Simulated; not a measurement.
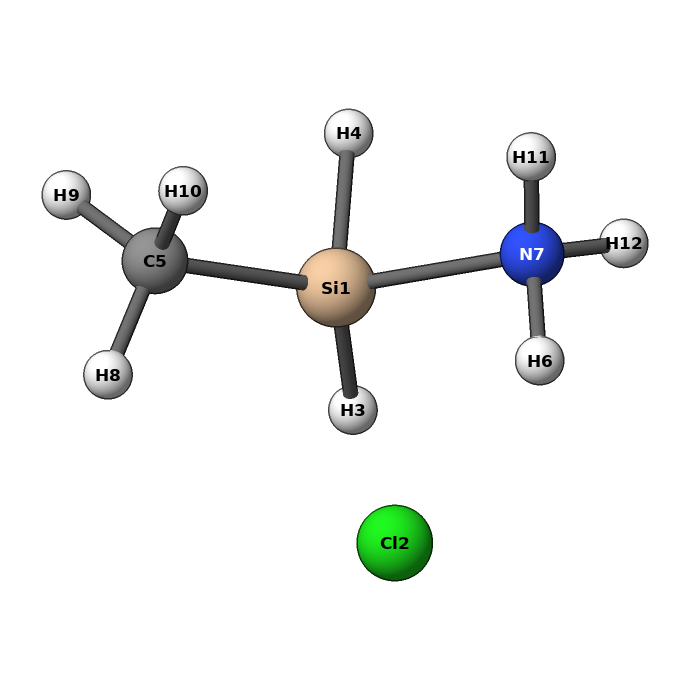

The questions are on Mulliken charges. The geometry was computed by a saddle-point search with PBE0-D4/def2-TZVP. Properties computed with RKS PBE0-D4/def2-TZVP.

**Which atom carries the highest charge (most positive or least negative)?**

H6 (0.29 e).

**And the lowest?**

Cl2 (−0.61 e).

Give the Mulliken charges atom by atom.

```tsv
atom	value (e)
Si1	0.23
Cl2	−0.61
H3	0.03
H4	−0.07
C5	−0.44
H6	0.29
N7	−0.43
H8	0.18
H9	0.14
H10	0.12
H11	0.28
H12	0.28
```

Mulliken values depend strongly on the basis set and can even reverse the polarity of a bond.

Time and hardware: the PBE0-D4/def2-TZVP vibrational analysis behind this (12 atoms in its input) took 2.4 min (wall time) on 4 threads of Arm Neoverse V1. The host was shared with other jobs. The program was a development build.
